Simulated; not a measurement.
**CH₄O₂Si···HF: density, localisation and related maps**

Input file:

```
crystal:
  periodic: [false, false, false]
  atoms:
    - {symbol: Si, position_ang: [-0.203632, 0.093209, 0.676194]}
    - {symbol: F, position_ang: [-1.792358, -0.827042, -2.057365]}
    - {symbol: C, position_ang: [1.162109, 0.150199, -0.542403]}
    - {symbol: H, position_ang: [0.770793, -0.144527, -1.516787]}
    - {symbol: O, position_ang: [-1.654778, -0.287933, 0.404292]}
    - {symbol: O, position_ang: [0.341508, 0.514863, 2.136688]}
    - {symbol: H, position_ang: [1.965893, -0.525540, -0.241192]}
    - {symbol: H, position_ang: [1.578019, 1.159007, -0.595995]}
    - {symbol: H, position_ang: [-1.868974, -0.650711, -1.117979]}
    - {symbol: H, position_ang: [-0.298780, 0.518475, 2.854548]}
basis:
  gaussian: {orbitals: def2-TZVPP}
hamiltonian: {xc: pbe0, dispersion: d4}
output: {orbitals: {seedname: orbitals}}
```

Run with:

```sh
dft run in.yaml --threads 4 --pin off --events-out ev --progress --plain --max-ram 9574MiB
```

The reactant side of a reaction path; geometry: PBE0-D4/def2-TZVP.

These are results of RKS PBE0-D4/def2-TZVPP, not measurements.

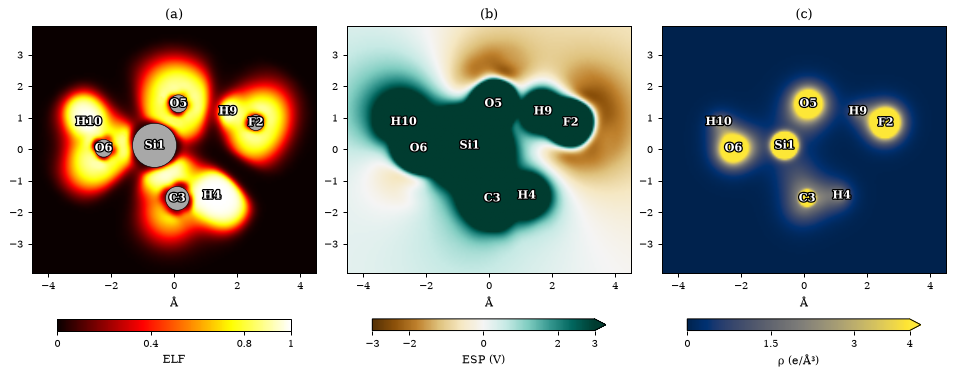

Figure 1. (a) ELF; (b) electrostatic potential; (c) electron density on the plane of atoms C3, Si1 and O5. Grey discs cover the atomic cores in the ELF map.

> Describe what can be read from this map.

The section cuts through Si, F, C, H and O sites. O5···H9 (1.58 Å): the density falls to about 0.4 e/Å³ on the way; the ELF dips to about 0.25 between them; by its geometry a hydrogen bond between the two molecules, with no shared pair. Si–O (1.52 Å): the density is about 1.5 e/Å³ at the midpoint; the ELF peaks at about 0.85 between the atoms, as expected for a short, strongly polar bond. C–Si (1.83 Å): the density is about 1 e/Å³ at the midpoint; the ELF peaks at about 0.95 between the atoms; a covalent bond. F–H (0.96 Å): ρ at the midpoint is about 4.5 e/Å³; the ELF climbs to about 1 towards the hydrogen, as it does in any bond to H: a covalent bond by its length. Si–O (1.61 Å): ρ at the midpoint is about 1.3 e/Å³; the ELF peaks at about 0.85 between the atoms: a short, strongly polar bond. The ELF also peaks beside O6, F2 and O5, away from the bonds: lone-pair regions. Outside the dense part of the complex the potential is most negative (−2.4 V) near F2.

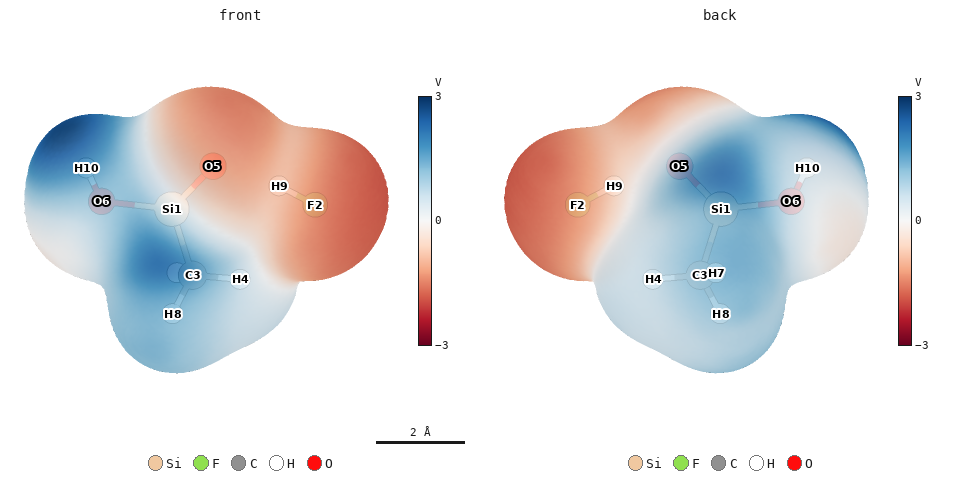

Figure 2. The molecular electrostatic potential painted on the density surface at 0.001 e/bohr³, seen from the front and from behind; the colour scale runs from red (negative) to blue (positive).

> Describe the electrostatic potential map.

The most negative region (about −1.9 V) lies over F2, the most positive (about +2.7 V) over H10.

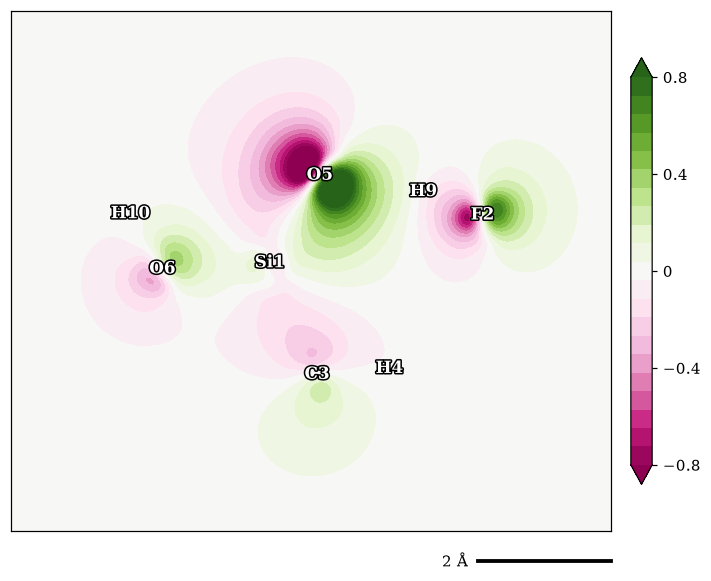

Figure 3. The HOMO on the plane of atoms Si1, O6 and H10 (values in Å⁻³ᐟ²; the overall sign is arbitrary).

> Describe this orbital and give its energy.

By Hirshfeld shares it lies mainly on O5 (about 65 %), Si1 (about 10 %) and F2 (about 10 %). Its energy is −8.93 eV.

The PBE0-D4/def2-TZVPP run behind this (10 atoms in its input) took 2.5 s (wall time) on 4 threads of Arm Neoverse V1. The host was shared with other jobs. The program was a development build.
